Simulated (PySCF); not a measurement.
# MnF₆ (-2): ligand-field states

Wanted: ligand-field states for MnF₆ (-2).

Computed with PySCF 2.14.0 and routines of our own; the level stands in each step. Atoms count from 0.

### Step 1. The system as given

7 atoms, charge -2, states of the metal's open shell are computed; geometry from: model geometry, bond lengths from ionic radii.

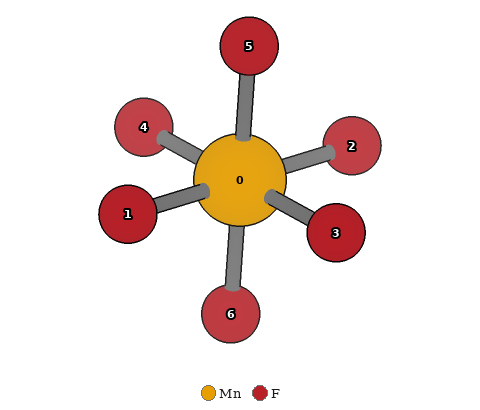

The starting geometry (manganese amber, fluorine red); sticks join atoms by distance alone.

### Step 2. Ligand-field states: state-averaged CASSCF in water

Job settings and geometry (Å):

```
{"job": {"kind": "lf", "basis": {"metal": "x2c-TZVPall", "ligand": "x2c-SVPall"}, "nevpt": true, "solvent": "water"}, "charge": -2, "metal": "Mn", "open_shell": "d3"}
Mn     0.000000     0.000000     0.000000
F      0.000000     0.000000     1.830000
F      0.000000     0.000000    -1.830000
F      1.830000     0.000000     0.000000
F     -1.830000     0.000000     0.000000
F      0.000000     1.830000     0.000000
F     -0.000000    -1.830000     0.000000
```

With the program's defaults for keys left out, this is: state-averaged CASSCF of the metal d shell, SC-NEVPT2 on the averaged canonical orbitals, state-interaction spin-orbit coupling.

Launch:

```console
$ OMP_NUM_THREADS=1 python lf_run.py task.json out
```

This one command runs all jobs of the session in turn.

The log of the run:

```text
basis functions 132, electrons 81, active (3e, 5o)
stage 1: DIIS on the effective Fock matrix, level shift 0.30
cycle   1  E = -1749.4296257404  dE = -1.749e+03  max|g| = 3.007e+00
cycle   2  E = -1752.9550265799  dE = -3.525e+00  max|g| = 1.199e+00
cycle   3  E = -1754.0141013757  dE = -1.059e+00  max|g| = 4.623e-01
cycle   4  E = -1754.1341217290  dE = -1.200e-01  max|g| = 1.630e-01
cycle   5  E = -1754.1605355799  dE = -2.641e-02  max|g| = 6.516e-02
cycle   6  E = -1754.1638554736  dE = -3.320e-03  max|g| = 2.159e-02
cycle   7  E = -1754.1642132549  dE = -3.578e-04  max|g| = 2.012e-02
cycle   8  E = -1754.1642876765  dE = -7.442e-05  max|g| = 1.777e-02
cycle   9  E = -1754.1641738584  dE =  1.138e-04  max|g| = 2.364e-02
cycle  10  E = -1754.1636641262  dE =  5.097e-04  max|g| = 3.205e-02
cycle  11  E = -1754.1622707837  dE =  1.393e-03  max|g| = 5.221e-02
cycle  12  E = -1754.1596247213  dE =  2.646e-03  max|g| = 7.747e-02
cycle  13  E = -1754.1539752898  dE =  5.649e-03  max|g| = 1.154e-01
cycle  14  E = -1754.1450137787  dE =  8.962e-03  max|g| = 1.607e-01
cycle  15  E = -1754.1235386989  dE =  2.148e-02  max|g| = 2.422e-01
stage 2: quasi-Newton rotations from the point of smallest gradient
cycle  17  E = -1754.1643305563  dE = -4.288e-05  max|g| = 2.212e-02
cycle  18  E = -1754.1646929835  dE = -3.624e-04  max|g| = 1.893e-03
cycle  19  E = -1754.1647009943  dE = -8.011e-06  max|g| = 6.631e-04
cycle  20  E = -1754.1647027055  dE = -1.711e-06  max|g| = 2.167e-04
cycle  21  E = -1754.1647027874  dE = -8.186e-08  max|g| = 7.380e-05
cycle  22  E = -1754.1647027971  dE = -9.730e-09  max|g| = 1.247e-05
cycle  23  E = -1754.1647027974  dE = -2.981e-10  max|g| = 1.800e-06
converged average energy = -1754.1647027974

 mult deg   label        CASSCF/cm-1   NEVPT2/cm-1
   4   1   4A2g                0.0           0.0
   2   2   2Eg             20883.2       19367.5
   2   3   2T1g            21989.4       20396.0
   4   3   4T2g            20017.3       25962.7
   2   3   2T2g            30812.4       29366.1
   4   3   4T1g            29832.2       35192.5
   2   1   2A1g            36946.6       41491.3
   2   3   2T2g            39108.2       43315.5
   2   3   2T1g            40829.0       44916.8
   2   2   2Eg             43470.2       46684.7
   2   3   2T1g            46864.5       50223.9
   4   3   4T1g            46629.9       54420.0
   2   3   2T2g            55582.5       57301.3
   2   1   2A2g            58500.4       58276.8
   2   3   2T2g            62459.1       67425.6
   2   3   2T1g            59634.1       68831.0
   2   2   2Eg             69061.9       72477.2
   2   3   2T1g            70474.6       75191.2
   2   3   2T2g            91427.6       90774.8
   2   2   2Eg             91477.5       95487.1

spin-orbit levels / cm-1
      0.00  x4  4A2g 1.00
  19339.22  x4  2Eg 0.99
  20341.15  x4  2T1g 0.99
  20472.99  x2  2T1g 1.00
  25813.49  x2  4T2g 1.00
  25898.03  x4  4T2g 0.99
  26075.84  x4  4T2g 0.99
  26076.12  x2  4T2g 1.00
  29328.68  x4  2T2g 0.99
  29486.15  x2  2T2g 0.99
  35137.65  x4  4T1g 1.00
  35142.86  x2  4T1g 0.99
  35280.96  x4  4T1g 1.00
  35333.75  x2  4T1g 1.00
  41522.93  x2  2A1g 0.99
  43277.76  x2  2T2g 1.00
  43345.08  x4  2T2g 1.00
  44698.82  x2  2T1g 1.00
  45035.60  x4  2T1g 1.00
  46701.80  x4  2Eg 0.99
```

Wall time 11 s (1 thread of Arm Neoverse V2, shared host); peak memory 0.31 GiB.

Warnings kept with the result: strongly covalent, metal-shell active space is small for this complex.

In short:

| quantity | value |
| --- | --- |
| spin-orbit constant ζ | 348 cm⁻¹ |

Powder susceptibility:

| T (K) | χT (cm³ K/mol) | μ(eff) |
| --- | --- | --- |
| 2 | 1.828 | 3.82 |
| 5 | 1.828 | 3.82 |
| 10 | 1.829 | 3.82 |
| 20 | 1.829 | 3.83 |
| 30 | 1.830 | 3.83 |
| 50 | 1.831 | 3.83 |
| 75 | 1.832 | 3.83 |
| 100 | 1.833 | 3.83 |
| 150 | 1.835 | 3.83 |
| 200 | 1.838 | 3.83 |
| 250 | 1.840 | 3.84 |
| 300 | 1.843 | 3.84 |

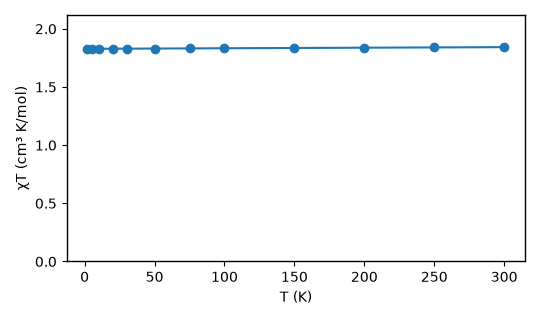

χT against temperature.

### Step 3. Ligand-field states: state-averaged CASSCF (axial bond length × 0.9) in water

Job settings and geometry (Å):

```
{"job": {"kind": "lf", "basis": {"metal": "x2c-TZVPall", "ligand": "x2c-SVPall"}, "nevpt": true, "solvent": "water", "reuse": true}, "charge": -2, "metal": "Mn", "open_shell": "d3"}
Mn     0.000000     0.000000     0.000000
F      0.000000     0.000000     1.647000
F      0.000000     0.000000    -1.647000
F      1.830000     0.000000     0.000000
F     -1.830000     0.000000     0.000000
F      0.000000     1.830000     0.000000
F     -0.000000    -1.830000     0.000000
```

Level: state-averaged CASSCF of the metal d shell, SC-NEVPT2 on the averaged canonical orbitals, state-interaction spin-orbit coupling.

The log of the run:

```text
basis functions 132, electrons 81, active (3e, 5o)
start from the orbitals of the previous structure
stage 1: DIIS on the effective Fock matrix, level shift 0.30
cycle   1  E = -1751.4533622007  dE = -1.751e+03  max|g| = 3.121e+00
cycle   2  E = -1753.9454649805  dE = -2.492e+00  max|g| = 4.681e-01
cycle   3  E = -1753.9587340731  dE = -1.327e-02  max|g| = 4.371e-01
cycle   4  E = -1754.0955531302  dE = -1.368e-01  max|g| = 1.641e-01
cycle   5  E = -1754.1063641282  dE = -1.081e-02  max|g| = 1.464e-01
cycle   6  E = -1754.0463337098  dE =  6.003e-02  max|g| = 3.287e-01
cycle   7  E = -1753.8390937000  dE =  2.072e-01  max|g| = 7.051e-01
cycle   8  E = -1753.5597766026  dE =  2.793e-01  max|g| = 9.649e-01
cycle   9  E = -1752.9221009170  dE =  6.377e-01  max|g| = 1.441e+00
cycle  10  E = -1752.0774337629  dE =  8.447e-01  max|g| = 1.728e+00
cycle  11  E = -1751.6273507134  dE =  4.501e-01  max|g| = 1.802e+00
cycle  12  E = -1751.5797358714  dE =  4.761e-02  max|g| = 1.620e+00
cycle  13  E = -1751.7139363778  dE = -1.342e-01  max|g| = 1.634e+00
cycle  14  E = -1751.8761765890  dE = -1.622e-01  max|g| = 1.561e+00
cycle  15  E = -1751.9510709909  dE = -7.489e-02  max|g| = 1.265e+00
stage 2: quasi-Newton rotations from the point of smallest gradient
cycle  17  E = -1754.1217586831  dE = -1.539e-02  max|g| = 9.466e-02
cycle  18  E = -1754.1305543721  dE = -8.796e-03  max|g| = 3.236e-02
cycle  19  E = -1754.1311840225  dE = -6.297e-04  max|g| = 1.591e-02
cycle  20  E = -1754.1314678211  dE = -2.838e-04  max|g| = 2.435e-03
cycle  21  E = -1754.1314801390  dE = -1.232e-05  max|g| = 7.709e-04
cycle  22  E = -1754.1314816685  dE = -1.530e-06  max|g| = 2.440e-04
cycle  23  E = -1754.1314817450  dE = -7.650e-08  max|g| = 7.552e-05
cycle  24  E = -1754.1314817562  dE = -1.120e-08  max|g| = 1.618e-05
cycle  25  E = -1754.1314817566  dE = -3.261e-10  max|g| = 4.903e-06
converged average energy = -1754.1314817566

 mult deg   label        CASSCF/cm-1   NEVPT2/cm-1
   4   1   4B1g                0.0           0.0
   2   1   2B1g            20460.8       18859.7
   2   2   2Eg             21301.8       18935.7
   2   1   2A1g            20690.7       19060.9
   2   1   2A2g            21477.8       19833.4
   4   1   4B2g            19429.8       24850.7
   4   2   4Eg             22045.7       26118.4
   2   1   2B2g            30905.5       28921.7
   2   2   2Eg             31044.8       29771.2
   4   2   4Eg             32398.3       36513.2
   2   2   2Eg             38677.5       41347.3
   2   1   2A1g            38496.2       42189.2
   2   1   2B2g            39021.9       42373.4
   2   1   2A2g            40714.0       43969.9
   4   1   4A2g            38771.6       45389.1
   2   1   2B1g            44492.5       46159.7
   2   2   2Eg             46229.0       48219.1
   2   1   2A1g            46179.5       48268.0
   2   2   2Eg             47901.7       50879.8
   4   1   4A2g            52020.3       56977.7
   2   2   2Eg             56715.6       58375.9
   2   1   2A2g            55934.4       59982.0
   4   2   4Eg             52279.7       60053.9
   2   1   2B1g            61639.7       60525.3
   2   1   2B2g            65344.8       65704.5
   2   2   2Eg             63027.3       65933.1
   2   1   2B1g            71305.6       70163.7
   2   1   2A2g            63001.4       70617.7
   2   2   2Eg             67010.9       74885.4
   2   1   2B2g            70820.1       75403.0
   2   1   2A2g            74250.4       77212.7
   2   1   2A1g            74976.7       79781.0
   2   2   2Eg             75904.3       80155.4
   2   1   2B2g            89832.2       88717.4
   2   1   2A1g            96470.9       97733.4
   2   2   2Eg            104275.5      104111.3
   2   1   2B1g           101514.6      108602.1

spin-orbit levels / cm-1
      0.00  x2  4B1g 1.00
      0.14  x2  4B1g 1.00
  18792.90  x2  2B1g 0.81 2Eg 0.19
  18842.62  x2  2Eg 0.95 2A1g 0.04
  19022.70  x2  2Eg 0.81 2B1g 0.19
  19044.90  x2  2A1g 0.95 2Eg 0.04
  19849.07  x2  2A2g 0.97
  24828.53  x2  4B2g 0.96 4Eg 0.03
  24834.99  x2  4B2g 0.98
  26009.03  x2  4Eg 1.00
  26112.96  x2  4Eg 0.98
  26192.00  x2  4Eg 0.99
  26284.27  x2  4Eg 0.98
  28909.77  x2  2B2g 0.98
  29805.11  x2  2Eg 0.98
  29813.45  x2  2Eg 0.99
  36260.36  x2  4Eg 1.00
  36439.77  x2  4Eg 1.00
  36619.83  x2  4Eg 1.00
  36802.69  x2  4Eg 1.00
  41197.26  x2  2Eg 0.98
  41497.76  x2  2Eg 0.99
  42219.70  x2  2A1g 0.98
  42392.06  x2  2B2g 0.99
  43985.99  x2  2A2g 1.00
  45389.00  x2  4A2g 0.99
  45408.15  x2  4A2g 1.00
  46177.20  x2  2B1g 0.99
  48140.21  x2  2Eg 0.88 2A1g 0.12
  48280.84  x2  2Eg 0.99
```

Run time: 9 s. Hardware: 1 thread of Arm Neoverse V2, shared host; peak memory 0.32 GiB.

Warnings kept with the result: strongly covalent, metal-shell active space is small for this complex.

In short:

| quantity | value |
| --- | --- |
| spin-orbit constant ζ | 347 cm⁻¹ |

Powder susceptibility:

| T (K) | χT (cm³ K/mol) | μ(eff) |
| --- | --- | --- |
| 2 | 1.831 | 3.83 |
| 20 | 1.832 | 3.83 |
| 100 | 1.835 | 3.83 |
| 300 | 1.844 | 3.84 |

### Step 4. Ligand-field states: state-averaged CASSCF (axial bond length × 0.95) in water

Settings changed since step 3:

```diff
@@ -2,4 +2,4 @@
 Mn     0.000000     0.000000     0.000000
-F      0.000000     0.000000     1.647000
-F      0.000000     0.000000    -1.647000
+F      0.000000     0.000000     1.738500
+F      0.000000     0.000000    -1.738500
 F      1.830000     0.000000     0.000000
```

With the program's defaults for keys left out, this is: state-averaged CASSCF of the metal d shell, SC-NEVPT2 on the averaged canonical orbitals, state-interaction spin-orbit coupling.

The log of the run:

```text
basis functions 132, electrons 81, active (3e, 5o)
start from the orbitals of the previous structure
stage 1: DIIS on the effective Fock matrix, level shift 0.30
cycle   1  E = -1753.1755381291  dE = -1.753e+03  max|g| = 3.039e+00
cycle   2  E = -1754.1281779370  dE = -9.526e-01  max|g| = 2.117e-01
cycle   3  E = -1754.1472071906  dE = -1.903e-02  max|g| = 8.742e-02
cycle   4  E = -1754.1341514134  dE =  1.306e-02  max|g| = 1.027e-01
cycle   5  E = -1754.0692929985  dE =  6.486e-02  max|g| = 2.751e-01
cycle   6  E = -1753.8119062842  dE =  2.574e-01  max|g| = 7.203e-01
cycle   7  E = -1753.2145961226  dE =  5.973e-01  max|g| = 1.251e+00
cycle   8  E = -1752.3417908036  dE =  8.728e-01  max|g| = 1.261e+00
cycle   9  E = -1751.8288992173  dE =  5.129e-01  max|g| = 1.422e+00
cycle  10  E = -1751.6097568489  dE =  2.191e-01  max|g| = 1.540e+00
cycle  11  E = -1751.4449836190  dE =  1.648e-01  max|g| = 1.764e+00
cycle  12  E = -1751.1799612881  dE =  2.650e-01  max|g| = 2.086e+00
cycle  13  E = -1750.6235086288  dE =  5.565e-01  max|g| = 2.728e+00
cycle  14  E = -1749.8852123726  dE =  7.383e-01  max|g| = 3.025e+00
cycle  15  E = -1749.2541833272  dE =  6.310e-01  max|g| = 2.700e+00
stage 2: quasi-Newton rotations from the point of smallest gradient
cycle  17  E = -1754.1543398753  dE = -7.133e-03  max|g| = 5.924e-02
cycle  18  E = -1754.1575256228  dE = -3.186e-03  max|g| = 1.497e-02
cycle  19  E = -1754.1578544691  dE = -3.288e-04  max|g| = 8.552e-03
cycle  20  E = -1754.1579484046  dE = -9.394e-05  max|g| = 1.403e-03
cycle  21  E = -1754.1579537911  dE = -5.386e-06  max|g| = 6.410e-04
cycle  22  E = -1754.1579543927  dE = -6.016e-07  max|g| = 1.835e-04
cycle  23  E = -1754.1579544298  dE = -3.710e-08  max|g| = 3.940e-05
cycle  24  E = -1754.1579544326  dE = -2.786e-09  max|g| = 6.725e-06
converged average energy = -1754.1579544326

 mult deg   label        CASSCF/cm-1   NEVPT2/cm-1
   4   1   4B1g                0.0           0.0
   2   1   2B1g            20729.6       19177.4
   2   1   2A1g            20842.8       19272.9
   2   2   2Eg             21867.1       20080.2
   2   1   2A2g            21790.3       20174.9
   4   1   4B2g            19739.5       25431.5
   4   2   4Eg             21724.3       27120.0
   2   1   2B2g            30986.0       29270.8
   2   2   2Eg             30922.3       29367.6
   4   2   4Eg             30482.0       34975.8
   4   1   4A2g            34047.6       39976.0
   2   1   2A1g            37954.9       42147.1
   2   1   2B2g            39200.1       43006.7
   2   2   2Eg             39709.1       43392.4
   2   1   2A2g            40996.0       44673.0
   2   2   2Eg             43370.2       47182.8
   2   1   2B1g            44527.5       47314.5
   2   1   2A1g            44616.8       47399.5
   2   2   2Eg             47309.1       49966.5
   2   1   2A2g            50832.6       54561.8
   4   1   4A2g            49012.6       55660.3
   4   2   4Eg             49156.1       57084.6
   2   2   2Eg             55811.4       57151.4
   2   1   2B1g            60035.1       59584.6
   2   1   2B2g            60038.9       60849.4
   2   2   2Eg             62385.6       69190.7
   2   1   2A2g            61328.5       69906.7
   2   2   2Eg             63718.2       69998.3
   2   1   2B1g            70097.9       70697.8
   2   1   2B2g            66936.8       72714.0
   2   1   2A1g            71840.1       75921.4
   2   1   2A2g            72275.1       76321.2
   2   2   2Eg             73114.4       77679.4
   2   1   2B2g            90136.0       88877.5
   2   2   2Eg             96712.7       96290.3
   2   1   2A1g            93753.4       96634.3
   2   1   2B1g            95674.7      101614.4

spin-orbit levels / cm-1
      0.00  x2  4B1g 1.00
      0.01  x2  4B1g 1.00
  19147.90  x2  2B1g 0.99
  19249.56  x2  2A1g 0.99
  20019.00  x2  2Eg 0.74 2A2g 0.25
  20069.06  x2  2Eg 0.99
  20220.44  x2  2A2g 0.74 2Eg 0.25
  25427.42  x2  4B2g 0.99
  25429.10  x2  4B2g 0.98
  27117.76  x2  4Eg 1.00
  27129.41  x2  4Eg 0.99
  27130.98  x2  4Eg 0.99
  27160.32  x2  4Eg 0.99
  29234.46  x2  2B2g 0.82 2Eg 0.17
  29364.21  x2  2Eg 0.99
  29471.19  x2  2Eg 0.82 2B2g 0.17
  34830.95  x2  4Eg 1.00
  34945.07  x2  4Eg 1.00
  35057.10  x2  4Eg 1.00
  35172.46  x2  4Eg 1.00
  39977.35  x2  4A2g 0.99
  39999.97  x2  4A2g 1.00
  42179.44  x2  2A1g 0.98
  43005.37  x2  2B2g 0.98
  43312.25  x2  2Eg 0.99
  43501.55  x2  2Eg 0.98
  44682.30  x2  2A2g 0.99
  47113.21  x2  2Eg 0.90 2A1g 0.10
  47234.80  x2  2Eg 0.99
  47327.75  x2  2B1g 0.99
```

Run time: 9 s. Hardware: 1 thread of Arm Neoverse V2, shared host; peak memory 0.32 GiB.

Warnings kept with the result: strongly covalent, metal-shell active space is small for this complex.

Key values:

| quantity | value |
| --- | --- |
| spin-orbit constant ζ | 348 cm⁻¹ |

Powder susceptibility:

| T (K) | χT (cm³ K/mol) | μ(eff) |
| --- | --- | --- |
| 2 | 1.830 | 3.83 |
| 20 | 1.831 | 3.83 |
| 100 | 1.835 | 3.83 |
| 300 | 1.844 | 3.84 |

### Step 5. Ligand-field states: state-averaged CASSCF (axial bond length × 1.05) in water

Settings changed since step 4:

```diff
@@ -2,4 +2,4 @@
 Mn     0.000000     0.000000     0.000000
-F      0.000000     0.000000     1.738500
-F      0.000000     0.000000    -1.738500
+F      0.000000     0.000000     1.921500
+F      0.000000     0.000000    -1.921500
 F      1.830000     0.000000     0.000000
```

Method: state-averaged CASSCF of the metal d shell, SC-NEVPT2 on the averaged canonical orbitals, state-interaction spin-orbit coupling.

The log of the run:

```text
basis functions 132, electrons 81, active (3e, 5o)
start from the orbitals of the previous structure
stage 1: DIIS on the effective Fock matrix, level shift 0.30
cycle   1  E = -1752.4856615675  dE = -1.752e+03  max|g| = 3.837e+00
cycle   2  E = -1754.0862624371  dE = -1.601e+00  max|g| = 3.614e-01
cycle   3  E = -1754.0213873619  dE =  6.488e-02  max|g| = 4.373e-01
cycle   4  E = -1754.0702274409  dE = -4.884e-02  max|g| = 1.983e-01
cycle   5  E = -1754.1225888859  dE = -5.236e-02  max|g| = 1.702e-01
cycle   6  E = -1753.9288612243  dE =  1.937e-01  max|g| = 4.338e-01
cycle   7  E = -1753.6011311756  dE =  3.277e-01  max|g| = 9.723e-01
cycle   8  E = -1753.2664446412  dE =  3.347e-01  max|g| = 1.153e+00
cycle   9  E = -1752.7689593717  dE =  4.975e-01  max|g| = 1.622e+00
cycle  10  E = -1752.1880426866  dE =  5.809e-01  max|g| = 2.071e+00
cycle  11  E = -1751.3238274210  dE =  8.642e-01  max|g| = 2.498e+00
cycle  12  E = -1750.3351495222  dE =  9.887e-01  max|g| = 2.657e+00
cycle  13  E = -1749.0992303105  dE =  1.236e+00  max|g| = 2.851e+00
cycle  14  E = -1748.3361888126  dE =  7.630e-01  max|g| = 3.056e+00
cycle  15  E = -1746.8066707391  dE =  1.530e+00  max|g| = 3.564e+00
stage 2: quasi-Newton rotations from the point of smallest gradient
cycle  17  E = -1754.1326949128  dE = -1.011e-02  max|g| = 1.729e-01
cycle  18  E = -1754.1578691070  dE = -2.517e-02  max|g| = 3.058e-02
cycle  19  E = -1754.1587170608  dE = -8.480e-04  max|g| = 2.133e-02
cycle  20  E = -1754.1590833960  dE = -3.663e-04  max|g| = 5.173e-03
cycle  21  E = -1754.1591249919  dE = -4.160e-05  max|g| = 1.581e-03
cycle  22  E = -1754.1591308593  dE = -5.867e-06  max|g| = 3.388e-04
cycle  23  E = -1754.1591310628  dE = -2.035e-07  max|g| = 1.326e-04
cycle  24  E = -1754.1591310952  dE = -3.241e-08  max|g| = 3.968e-05
cycle  25  E = -1754.1591310972  dE = -2.023e-09  max|g| = 5.798e-06
converged average energy = -1754.1591310972

 mult deg   label        CASSCF/cm-1   NEVPT2/cm-1
   4   1   4B1g                0.0           0.0
   2   1   2A1g            20837.3       19372.0
   2   1   2B1g            20957.5       19470.4
   2   2   2Eg             21923.0       20337.4
   2   1   2A2g            22096.5       20520.4
   4   2   4Eg             17881.6       23921.4
   4   1   4B2g            20270.8       26436.1
   2   1   2B2g            30423.0       29248.2
   2   2   2Eg             30577.1       29477.9
   4   1   4A2g            26229.3       31058.3
   4   2   4Eg             29619.3       36018.8
   2   1   2A1g            35628.4       40314.9
   2   2   2Eg             36763.5       40962.8
   2   1   2B2g            38812.9       43301.4
   2   2   2Eg             39678.1       43754.0
   2   1   2A2g            39738.8       43896.1
   2   1   2B1g            41800.6       44944.1
   2   1   2A1g            42712.2       46236.8
   2   1   2A2g            44467.3       47717.9
   2   2   2Eg             46450.3       50540.3
   4   2   4Eg             44648.1       52071.5
   4   1   4A2g            44618.8       53112.0
   2   1   2B2g            51684.5       54729.2
   2   1   2B1g            57548.8       57645.1
   2   2   2Eg             55097.7       59237.3
   2   1   2B2g            58635.5       61824.9
   2   2   2Eg             57362.3       65115.8
   2   2   2Eg             61381.5       66216.8
   2   1   2A2g            58019.6       67555.5
   2   1   2A1g            66667.5       69472.2
   2   2   2Eg             67839.3       72401.8
   2   1   2B1g            67406.3       73547.0
   2   1   2A2g            68826.2       73904.1
   2   2   2Eg             88034.2       87409.2
   2   1   2B1g            88768.0       90638.0
   2   1   2B2g            92728.5       92582.3
   2   1   2A1g            89521.5       94238.7

spin-orbit levels / cm-1
      0.00  x2  4B1g 1.00
      0.11  x2  4B1g 1.00
  19331.15  x2  2A1g 0.99
  19439.18  x2  2B1g 0.99
  20255.41  x2  2Eg 0.99
  20382.20  x2  2Eg 0.87 2A2g 0.13
  20517.94  x2  2A2g 0.87 2Eg 0.13
  23775.70  x2  4Eg 1.00
  23877.35  x2  4Eg 1.00
  23990.36  x2  4Eg 0.99
  24111.82  x2  4Eg 0.99
  26444.51  x2  4B2g 1.00
  26451.15  x2  4B2g 0.99
  29253.88  x2  2B2g 0.93 2Eg 0.06
  29423.01  x2  2Eg 0.98
  29521.00  x2  2Eg 0.91 2B2g 0.06
  31092.86  x2  4A2g 0.99
  31127.63  x2  4A2g 0.97
  36000.10  x2  4Eg 1.00
  36039.04  x2  4Eg 1.00
  36054.40  x2  4Eg 0.99
  36078.84  x2  4Eg 1.00
  40345.41  x2  2A1g 0.98
  40957.74  x2  2Eg 1.00
  40988.12  x2  2Eg 0.99
  43304.61  x2  2B2g 0.99
  43640.44  x2  2Eg 0.86 2A2g 0.14
  43823.45  x2  2Eg 0.99
  43962.92  x2  2A2g 0.86 2Eg 0.14
  44974.97  x2  2B1g 0.99
```

Run time: 7.8 s. Hardware: 1 thread of Arm Neoverse V2, shared host; peak memory 0.32 GiB.

Warnings kept with the result: strongly covalent, metal-shell active space is small for this complex.

In short:

| quantity | value |
| --- | --- |
| spin-orbit constant ζ | 348 cm⁻¹ |

Powder susceptibility:

| T (K) | χT (cm³ K/mol) | μ(eff) |
| --- | --- | --- |
| 2 | 1.825 | 3.82 |
| 20 | 1.827 | 3.82 |
| 100 | 1.831 | 3.83 |
| 300 | 1.841 | 3.84 |

[end of part 1 of 2]
